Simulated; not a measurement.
Run report: VSb, geometry relaxation (part 1 of 2)

System: VSb (R-3m, 2 atoms in the cell).
Method: DFT PBE, scalar-relativistic, plane waves, PAW, spin-polarised.

The structure was built on a prototype by a generator; it need not be a known phase. It belongs to a series of runs on one base structure; here: CuPt (L1_1) type (R-3m, No. 166).

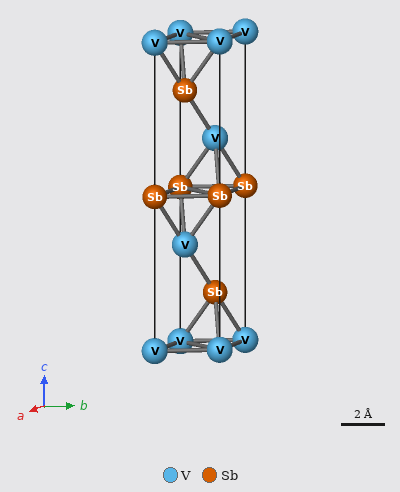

**Figure 1.** The input geometry (ball-and-stick view of the cell 3 times as large as that of the calculation, set on its symmetry axes, seen slightly off an axis).

### Results in brief

- outcome: converged
- space group (tolerance 0.01 Å): R-3m (166)
- electrons treated: 28
- free energy: −9396.2971 eV
- Fermi energy: 14.946 eV
- gap on the k-point mesh: none (metallic)
- net moment of the cell: 0.00 μB
- integrated absolute moment: 0.00 μB
- pressure: −0.12 GPa
- final volume: 37.38 Å³
- largest force (length of the vector) at the end: under 0.001 eV/Å
- final cell: a = 4.458 Å, b = 4.458 Å, c = 4.458 Å, α = 43.02°, β = 43.02°, γ = 43.02°
- hardware: 1 thread of Arm Neoverse V2, 24 GiB of memory available, shared host
- wall time: 33 s
- peak memory: 0.34 GiB

### Remarks

The program warns: some starting moments were not kept.

### Input
```yaml
crystal:
  lattice:
    - [1.5477295921, 0.8935820966, 4.9298053675]
    - [-1.5477295921, 0.8935820966, 4.9298053675]
    - [0.0, -1.7871641933, 4.9298053675]
  atoms:
    - { symbol: V, position: [0.0, 0.0, 0.0], spin: 1.86 }
    - { symbol: Sb, position: [0.5, 0.5, 0.5] }
basis:
  ecutwfc: 420
kpoints:
  mp_grid: { grid: [6, 6, 6] }
hamiltonian:
  xc: pbe
scf:
  occupations: { method: gaussian, width: 0.1 }
  lower_state_search: "off"
output:
  forces: true
  stress: true
  eigenvalues: true
  populations: true
magnetization:
  spin_polarized: true
relax:
  adjacent_minimum: "off"
  f_tol: 0.04
  max_steps: 70
  cell: { stress_tol: 0.4 }
```

Launch command:
```bash
dft run input.yaml --threads 1 --pin off --max-ram 2560MiB --backend cpu --events-out ev --progress --plain --runs-dir out
```

### Output
```
basis.fft_grid_basis auto: the FFT boxes are laid along the combinations [[1, 0, -1], [0, 1, -1], [0, 0, 1]] of the cell's own vectors, 3.095, 3.095 and 5.244 Å long. The dense box has 24×24×36 points. Along the cell's own vectors, as sized, it would have 36×36×36, 2.25 times as many. Of the 12 symmetry operations that the crystal satisfies within crystal.symmetry.tolerance (time reversal apart; of a slab, those that keep its plane) the dense box along the cell's own vectors carries 12, and the one as laid loses 8 of those. basis.fft_grid_basis: typed keeps the cell's own vectors: state it where this run's energies or levels are differenced outside the engine with another run's, or held beside a run that keeps those vectors.
Engine: dft, aarch64-unknown-linux-gnu
Pseudopotentials: kind: paw
Pseudopotential: V, paw, valence charge 13, recommended cutoff 420 eV (normal), V.paw
Pseudopotential: Sb, paw, valence charge 15, recommended cutoff 420 eV (normal), Sb.paw
Functional definition: PBE
  parameter kappa = 0.804
  parameter beta = 0.06672455060314922
  exchange = pbe_x(kappa = kappa, mu = beta*pi^2/3)
  correlation = pbe_c(beta = beta)
Crystal: 2 atoms, lattice volume = 40.908 Å³
Basis set: ecut = 420 eV, 809 PW (Γ), FFT grids on a1−a3, a2−a3, a3, exchange–correlation on 48×48×72 points (8 copies of the dense FFT grid, shifted against one another)
Bands: 19, of which v1, the nominal top of the filled ones, is band 14 counted from 1 (13 counted from 0)
Symmetry: 12 space group operations
Space group: R-3m (ITA 166), of the structure as read, at distance tolerance 3.4e-5 Å
Magnetic group: BNS 166.97 (UNI 1327), of the structure as read, at distance tolerance 3.4e-5 Å
k-points: 32 of 216
Non-local potential: V, projectors of the file, l = 0: 3, l = 1: 2, l = 2: 3, l = 3: 1
Non-local potential: Sb, projectors of the file, l = 0: 2, l = 1: 2, l = 2: 2, l = 3: 2
PAW form: soft (Blöchl's): semilocal exchange-correlation on the pseudo side does not see the compensation charge
PAW one-centre angular grid: V, 590 points (default); XC on 64 Gauss nodes
PAW one-centre angular grid: Sb, 590 points (default); XC on 64 Gauss nodes
Initial density: superposition of atomic densities (chi_scale 0.1, normalization cell)
Starting moments: Σ|m| = 1.86 μB on 1 of 2 sites
Initial wavefunctions: pseudopotential atomic-orbital guess
Functional: x = pbe(κ = 0.804, μ = 0.2195149727645171), c = pbe(β = 0.06672455060314922)
SCF iter   1: F=—  HF=-9396.138723 eV  |F-HF|=—  |Δ(HF+E_count)|=         —  Δρ=3.14e-2 (↑2.24e-2 ↓3.14e-2)  dr2=3.11e0  dr2_m=6.52e-2  M=1.967 μB ∫|m|=1.999 μB  β_m=1.00  ethr=3.10e-3  ⟨swp⟩=4.1  Hψ=4856  notcnv=0
preconditioner: auto → Kerker (q_TF=auto, 2.561 Å⁻¹)  [metal: Δε(μ)=0.029 eV  Ē_g=5.853 eV  σ=0.100 eV  W_gap=0.16  n_scr=16 (ndim 8)  ℏωp=18.4 eV  f_vac=0.000  D(μ)=3.47/eV (n_scr^D=36)]
spin=Collinear: Kerker preconditioning applied to the charge; magnetization (m = ρ↑ − ρ↓) channel mixes plain (no charge-response kernel on spin).
SCF iter   2: F=—  HF=-9396.001165 eV  |F-HF|=—  |Δ(HF+E_count)|=   1.38e-1  Δρ=1.37e-2 (↑1.37e-2 ↓9.85e-3)  dr2=7.22e-1  dr2_m=9.78e-3  M=1.904 μB ∫|m|=1.973 μB  β_m=1.00  ethr=3.10e-3  ⟨swp⟩=2.0  Hψ=2002  notcnv=0  defer=41
SCF iter   3: F=—  HF=-9395.907530 eV  |F-HF|=—  |Δ(HF+E_count)|=   9.36e-2  Δρ=8.49e-3 (↑8.49e-3 ↓6.40e-3)  dr2=2.97e-1  dr2_m=8.31e-4  M=1.897 μB ∫|m|=1.986 μB  β_m=1.00  ethr=2.58e-3  ⟨swp⟩=2.0  Hψ=1409  notcnv=0  defer=41
SCF iter   4: F=—  HF=-9395.832496 eV  |F-HF|=—  |Δ(HF+E_count)|=   7.50e-2  Δρ=2.45e-3 (↑2.45e-3 ↓2.19e-3)  dr2=3.01e-3  dr2_m=8.52e-4  M=1.918 μB ∫|m|=2.022 μB  β_m=1.00  ethr=1.06e-3  ⟨swp⟩=2.0  Hψ=1785  notcnv=0  defer=43
SCF iter   5: F=—  HF=-9395.827884 eV  |F-HF|=—  |Δ(HF+E_count)|=   4.61e-3  Δρ=1.41e-3 (↑1.41e-3 ↓1.33e-3)  dr2=2.70e-3  dr2_m=5.13e-5  M=1.926 μB ∫|m|=2.032 μB  β_m=1.00  ethr=1.07e-5  ⟨swp⟩=2.6  Hψ=2287  notcnv=0  defer=42
SCF iter   6: F=—  HF=-9395.826007 eV  |F-HF|=—  |Δ(HF+E_count)|=   1.88e-3  Δρ=6.08e-4 (↑6.08e-4 ↓5.28e-4)  dr2=2.59e-4  dr2_m=2.20e-5  M=1.933 μB ∫|m|=2.039 μB  β_m=1.00  ethr=9.65e-6  ⟨swp⟩=2.0  Hψ=2066  notcnv=0  defer=42
SCF iter   7: F=—  HF=-9395.825334 eV  |F-HF|=—  |Δ(HF+E_count)|=   6.73e-4  Δρ=3.84e-4 (↑3.84e-4 ↓2.85e-4)  dr2=8.93e-5  dr2_m=8.42e-6  M=1.936 μB ∫|m|=2.042 μB  β_m=1.00  ethr=9.24e-7  ⟨swp⟩=2.0  Hψ=2065  notcnv=0  defer=42
SCF iter   8: F=—  HF=-9395.825247 eV  |F-HF|=—  |Δ(HF+E_count)|=   8.71e-5  Δρ=2.35e-4 (↑1.77e-4 ↓2.35e-4)  dr2=1.75e-5  dr2_m=1.24e-5  M=1.934 μB ∫|m|=2.039 μB  β_m=0.30  ethr=3.19e-7  ⟨swp⟩=2.5  Hψ=2052  notcnv=0  defer=42
Mixer restart at iter 8: flushing history
spin-set hold released at iteration 8 (site moments contracting): the magnetisation degrees of freedom join the quasi-Newton model from the next iteration; the mixer history was flushed
SCF iter   9: F=—  HF=-9395.825243 eV  |F-HF|=—  |Δ(HF+E_count)|=   4.06e-6  Δρ=3.09e-4 (↑2.84e-4 ↓3.09e-4)  dr2=6.91e-6  dr2_m=3.12e-5  M=1.931 μB ∫|m|=2.036 μB  β_m=0.65  ethr=6.26e-8  ⟨swp⟩=2.0  Hψ=1995  notcnv=0  defer=42
SCF iter  10: F=—  HF=-9395.825351 eV  |F-HF|=—  |Δ(HF+E_count)|=   1.08e-4  Δρ=4.11e-4 (↑4.11e-4 ↓3.97e-4)  dr2=2.35e-6  dr2_m=6.03e-5  M=1.918 μB ∫|m|=2.021 μB  β_m=0.82  ethr=2.47e-8  ⟨swp⟩=2.2  Hψ=2094  notcnv=0  defer=42
SCF iter  11: F=—  HF=-9395.825409 eV  |F-HF|=—  |Δ(HF+E_count)|=   5.79e-5  Δρ=5.10e-4 (↑5.10e-4 ↓1.48e-4)  dr2=8.70e-5  dr2_m=3.63e-5  M=1.902 μB ∫|m|=2.003 μB  β_m=0.82  ethr=8.41e-9  ⟨swp⟩=2.4  Hψ=2136  notcnv=0  defer=42
SCF iter  12: F=—  HF=-9395.825414 eV  |F-HF|=—  |Δ(HF+E_count)|=   4.77e-6  Δρ=1.03e-4 (↑9.64e-5 ↓1.03e-4)  dr2=9.07e-6  dr2_m=1.99e-6  M=1.896 μB ∫|m|=1.997 μB  β_m=0.91  ethr=8.41e-9  ⟨swp⟩=2.4  Hψ=2125  notcnv=0  defer=42
SCF iter  13: F=—  HF=-9395.825422 eV  |F-HF|=—  |Δ(HF+E_count)|=   8.22e-6  Δρ=9.62e-5 (↑9.62e-5 ↓7.42e-5)  dr2=6.72e-7  dr2_m=2.53e-6  M=1.890 μB ∫|m|=1.991 μB  β_m=0.96  ethr=8.41e-9  ⟨swp⟩=2.0  Hψ=1981  notcnv=0  defer=42
SCF iter  14: F=—  HF=-9395.825431 eV  |F-HF|=—  |Δ(HF+E_count)|=   9.58e-6  Δρ=6.38e-5 (↑6.38e-5 ↓1.95e-5)  dr2=1.76e-6  dr2_m=5.46e-7  M=1.878 μB ∫|m|=1.980 μB  β_m=0.98  ethr=2.40e-9  ⟨swp⟩=2.7  Hψ=2138  notcnv=0  defer=42
SCF iter  15: F=—  HF=-9395.825432 eV  |F-HF|=—  |Δ(HF+E_count)|=   9.18e-7  Δρ=3.07e-5 (↑3.07e-5 ↓8.54e-6)  dr2=3.50e-7  dr2_m=1.12e-7  M=1.875 μB ∫|m|=1.977 μB  β_m=0.99  ethr=2.40e-9  ⟨swp⟩=2.0  Hψ=2069  notcnv=0  defer=42
SCF iter  16: F=—  HF=-9395.825433 eV  |F-HF|=—  |Δ(HF+E_count)|=   1.87e-7  Δρ=1.48e-5 (↑1.48e-5 ↓3.73e-6)  dr2=1.41e-7  dr2_m=1.68e-8  M=1.874 μB ∫|m|=1.975 μB  β_m=0.99  ethr=1.25e-9  ⟨swp⟩=2.0  Hψ=2069  notcnv=0  defer=42
iter 17 did not close the SCF: its close was put off until two iterations running show no level that it waits for move by more than its bar (scf_convergence_deferred on its scf_iter line)
SCF iter  17: F=-9395.825432 eV  HF=-9395.825433 eV  |F-HF|=4.17e-8  |Δ(HF+E_count)|=   1.64e-9  Δρ=7.64e-6 (↑7.64e-6 ↓1.85e-6)  dr2=4.28e-8  dr2_m=3.85e-9  M=1.874 μB ∫|m|=1.975 μB  β_m=0.83  ethr=3.57e-10  ⟨swp⟩=5.5  Hψ=3793  notcnv=0
iter 18 did not close the SCF: its close was put off until two iterations running show no level that it waits for move by more than its bar (scf_convergence_deferred on its scf_iter line)
SCF iter  18: F=-9395.825433 eV  HF=-9395.825433 eV  |F-HF|=1.35e-10  |Δ(HF+E_count)|=   4.00e-9  Δρ=5.61e-7 (↑5.61e-7 ↓3.31e-7)  dr2=2.29e-10  dr2_m=2.74e-11  M=1.874 μB ∫|m|=1.975 μB  β_m=0.91  ethr=1.53e-10  ⟨swp⟩=2.0  Hψ=3445  notcnv=0
SCF iter  19: F=-9395.825433 eV  HF=-9395.825433 eV  |F-HF|=3.64e-12  |Δ(HF+E_count)|=  8.00e-11  Δρ=1.84e-7 (↑1.84e-7 ↓1.17e-7)  dr2=2.08e-11  dr2_m=4.16e-12  M=1.874 μB ∫|m|=1.975 μB  ethr=1.00e-12  ⟨swp⟩=1.0  Hψ=3597  notcnv=0
SCF 1 converged in 19 iterations: F = -9395.825433 eV  dr2 = 2.08e-11
  greatest PAW one-centre occupation: 0.999 electrons in one spin orbital (limit 2), on the V atom at site 0 (counted from 0), in its partial waves of l = 0
relax step   1: F+E_penalty+E_count = -9395.82543251 eV  Δ(F+E_penalty+E_count) = +0.000e0 eV  max|allowed force component| = 2.019e-28 eV/Å  Δτ_max = 0.0000 Å  P = -4.240 GPa  Ω = 40.908 Å³  (19 SCF iters, dr2 threshold 1.00e-7 eV, accepted)
Crystal: 2 atoms, lattice volume = 39.511 Å³
Basis set: ecut = 420 eV, 777 PW (Γ), FFT grids on a1−a3, a2−a3, a3, exchange–correlation on 48×48×72 points (8 copies of the dense FFT grid, shifted against one another)
Initial density: handed on by an earlier stage of this run
Starting moments: Σ|m| = 1.86 μB on 1 of 2 sites; this step starts from the density that it was given
Initial wavefunctions: those handed on with the density
iter 1 solved again at ethr=1.38e-4 eV; its pass at ethr=3.10e-3 eV (dr2=3.87e-2 eV) is discarded
SCF iter   1: F=—  HF=-9396.031206 eV  |F-HF|=—  |Δ(HF+E_count)|=         —  Δρ=4.95e-3 (↑4.57e-3 ↓4.95e-3)  dr2=3.95e-2  dr2_m=1.57e-3  M=1.838 μB ∫|m|=1.936 μB  β_m=0.30  ethr=1.38e-4  ⟨swp⟩=1.0  Hψ=6658  notcnv=0
preconditioner: auto → Kerker (q_TF=auto, 2.576 Å⁻¹)  [metal: Δε(μ)=0.011 eV  Ē_g=6.229 eV  σ=0.100 eV  W_gap=0.06  n_scr=14 (ndim 8)  ℏωp=18.7 eV  f_vac=0.000  D(μ)=3.27/eV (n_scr^D=28)]
spin=Collinear: Kerker preconditioning applied to the charge; magnetization (m = ρ↑ − ρ↓) channel mixes plain (no charge-response kernel on spin).
SCF iter   2: F=—  HF=-9396.027458 eV  |F-HF|=—  |Δ(HF+E_count)|=   3.75e-3  Δρ=4.55e-3 (↑4.55e-3 ↓3.38e-3)  dr2=8.06e-3  dr2_m=3.86e-3  M=1.795 μB ∫|m|=1.895 μB  β_m=0.42  ethr=1.38e-4  ⟨swp⟩=1.8  Hψ=1367  notcnv=0
SCF iter   3: F=—  HF=-9396.027336 eV  |F-HF|=—  |Δ(HF+E_count)|=   1.22e-4  Δρ=3.49e-3 (↑3.49e-3 ↓2.68e-3)  dr2=3.14e-3  dr2_m=2.72e-3  M=1.767 μB ∫|m|=1.868 μB  β_m=0.20  ethr=2.88e-5  ⟨swp⟩=1.0  Hψ=1216  notcnv=0
SCF iter   4: F=—  HF=-9396.027867 eV  |F-HF|=—  |Δ(HF+E_count)|=   5.32e-4  Δρ=3.19e-3 (↑3.19e-3 ↓2.29e-3)  dr2=1.69e-3  dr2_m=2.30e-3  M=1.741 μB ∫|m|=1.843 μB  β_m=0.35  ethr=1.12e-5  ⟨swp⟩=1.0  Hψ=1216  notcnv=0
SCF iter   5: F=—  HF=-9396.029333 eV  |F-HF|=—  |Δ(HF+E_count)|=   1.47e-3  Δρ=1.95e-3 (↑1.95e-3 ↓1.74e-3)  dr2=1.70e-4  dr2_m=1.13e-3  M=1.670 μB ∫|m|=1.771 μB  β_m=0.19  ethr=6.02e-6  ⟨swp⟩=2.2  Hψ=2011  notcnv=0
SCF iter   6: F=—  HF=-9396.030185 eV  |F-HF|=—  |Δ(HF+E_count)|=   8.52e-4  Δρ=1.48e-3 (↑1.29e-3 ↓1.48e-3)  dr2=1.02e-4  dr2_m=6.40e-4  M=1.621 μB ∫|m|=1.722 μB  β_m=0.93  ethr=6.08e-7  ⟨swp⟩=2.0  Hψ=2115  notcnv=0
SCF iter   7: F=—  HF=-9396.031904 eV  |F-HF|=—  |Δ(HF+E_count)|=   1.72e-3  Δρ=1.86e-3 (↑1.86e-3 ↓1.12e-3)  dr2=3.15e-4  dr2_m=7.91e-4  M=1.497 μB ∫|m|=1.591 μB  β_m=0.23  ethr=3.64e-7  ⟨swp⟩=2.8  Hψ=2203  notcnv=0
SCF iter   8: F=—  HF=-9396.032747 eV  |F-HF|=—  |Δ(HF+E_count)|=   8.43e-4  Δρ=1.28e-3 (↑1.28e-3 ↓1.17e-3)  dr2=9.15e-5  dr2_m=5.04e-4  M=1.423 μB ∫|m|=1.514 μB  β_m=0.98  ethr=3.64e-7  ⟨swp⟩=2.3  Hψ=2155  notcnv=0
SCF iter   9: F=—  HF=-9396.033818 eV  |F-HF|=—  |Δ(HF+E_count)|=   1.07e-3  Δρ=1.13e-3 (↑1.13e-3 ↓4.26e-4)  dr2=2.24e-4  dr2_m=2.00e-4  M=1.322 μB ∫|m|=1.403 μB  β_m=0.99  ethr=3.27e-7  ⟨swp⟩=2.6  Hψ=2170  notcnv=0
SCF iter  10: F=—  HF=-9396.034128 eV  |F-HF|=—  |Δ(HF+E_count)|=   3.11e-4  Δρ=4.16e-4 (↑4.16e-4 ↓1.55e-4)  dr2=6.32e-5  dr2_m=2.17e-5  M=1.283 μB ∫|m|=1.361 μB  β_m=1.00  ethr=3.27e-7  ⟨swp⟩=2.1  Hψ=2145  notcnv=0
SCF iter  11: F=—  HF=-9396.034134 eV  |F-HF|=—  |Δ(HF+E_count)|=   6.01e-6  Δρ=4.08e-4 (↑4.08e-4 ↓1.01e-4)  dr2=5.80e-5  dr2_m=1.97e-5  M=1.250 μB ∫|m|=1.325 μB  β_m=0.90  ethr=2.26e-7  ⟨swp⟩=2.1  Hψ=2157  notcnv=0
SCF iter  12: F=—  HF=-9396.034145 eV  |F-HF|=—  |Δ(HF+E_count)|=   1.07e-5  Δρ=1.68e-4 (↑1.68e-4 ↓3.99e-5)  dr2=1.03e-5  dr2_m=3.06e-6  M=1.259 μB ∫|m|=1.336 μB  β_m=0.95  ethr=2.07e-7  ⟨swp⟩=1.6  Hψ=1372  notcnv=0
SCF iter  13: F=—  HF=-9396.034146 eV  |F-HF|=—  |Δ(HF+E_count)|=   1.07e-6  Δρ=6.84e-5 (↑6.84e-5 ↓1.90e-5)  dr2=1.49e-6  dr2_m=5.45e-7  M=1.262 μB ∫|m|=1.339 μB  β_m=0.86  ethr=3.67e-8  ⟨swp⟩=1.6  Hψ=1303  notcnv=0
iter 14 did not close the SCF: its close was put off for a magnetic moment that had not settled (scf_convergence_deferred on its scf_iter line)
SCF iter  14: F=-9396.034146 eV  HF=-9396.034146 eV  |F-HF|=1.88e-8  |Δ(HF+E_count)|=   2.86e-7  Δρ=1.25e-5 (↑1.25e-5 ↓3.97e-6)  dr2=4.12e-8  dr2_m=1.98e-8  M=1.264 μB ∫|m|=1.341 μB  β_m=0.93  ethr=7.14e-10  ⟨swp⟩=3.2  Hψ=4442  notcnv=0
SCF iter  15: F=-9396.034146 eV  HF=-9396.034146 eV  |F-HF|=7.28e-10  |Δ(HF+E_count)|=   1.92e-8  Δρ=3.82e-6 (↑3.82e-6 ↓1.27e-6)  dr2=3.27e-9  dr2_m=1.93e-9  M=1.264 μB ∫|m|=1.341 μB  ethr=1.47e-10  ⟨swp⟩=1.9  Hψ=3659  notcnv=0
SCF 2 converged in 15 iterations: F = -9396.034146 eV  dr2 = 3.27e-9
[... from here on the iterations of each SCF are left out, up to the last one ...]
relax step   2: F+E_penalty+E_count = -9396.03414647 eV  Δ(F+E_penalty+E_count) = -2.087e-1 eV  max|allowed force component| = 3.366e-29 eV/Å  Δτ_max = 0.0000 Å  P = -5.225 GPa  Ω = 39.511 Å³  energy of the carried Pulay correction = +3.703e-4 eV  (15 SCF iters, dr2 threshold 2.00e-7 eV, accepted)
Crystal: 2 atoms, lattice volume = 37.284 Å³
Basis set: ecut = 420 eV, 717 PW (Γ), FFT grids on a1−a3, a2−a3, a3, exchange–correlation on 48×48×72 points (8 copies of the dense FFT grid, shifted against one another)
preconditioner: auto → Kerker (q_TF=auto, 2.601 Å⁻¹)  [metal: Δε(μ)=0.002 eV  Ē_g=6.454 eV  σ=0.100 eV  W_gap=0.01  n_scr=14 (ndim 8)  ℏωp=19.2 eV  f_vac=0.000  D(μ)=3.41/eV (n_scr^D=40)]
spin=Collinear: Kerker preconditioning applied to the charge; magnetization (m = ρ↑ − ρ↓) channel mixes plain (no charge-response kernel on spin).
SCF 3 converged in 10 iterations: F = -9396.188847 eV  dr2 = 4.91e-9
relax step   3: F+E_penalty+E_count = -9396.18884664 eV  Δ(F+E_penalty+E_count) = -1.547e-1 eV  max|allowed force component| = 1.935e-28 eV/Å  Δτ_max = 0.0000 Å  P = -1.155 GPa  Ω = 37.284 Å³  energy of the carried Pulay correction = +1.025e-3 eV  (10 SCF iters, dr2 threshold 2.00e-7 eV, accepted)
Crystal: 2 atoms, lattice volume = 36.551 Å³
Basis set: ecut = 420 eV, 711 PW (Γ), FFT grids on a1−a3, a2−a3, a3, exchange–correlation on 48×48×72 points (8 copies of the dense FFT grid, shifted against one another)
preconditioner: auto → Kerker (q_TF=auto, 2.610 Å⁻¹)  [metal: Δε(μ)=0.008 eV  Ē_g=6.587 eV  σ=0.100 eV  W_gap=0.04  n_scr=14 (ndim 8)  ℏωp=19.4 eV  f_vac=0.000  D(μ)=2.89/eV (n_scr^D=28)]
spin=Collinear: Kerker preconditioning applied to the charge; magnetization (m = ρ↑ − ρ↓) channel mixes plain (no charge-response kernel on spin).
SCF 4 converged in 16 iterations: F = -9396.265304 eV  dr2 = 1.15e-10
```
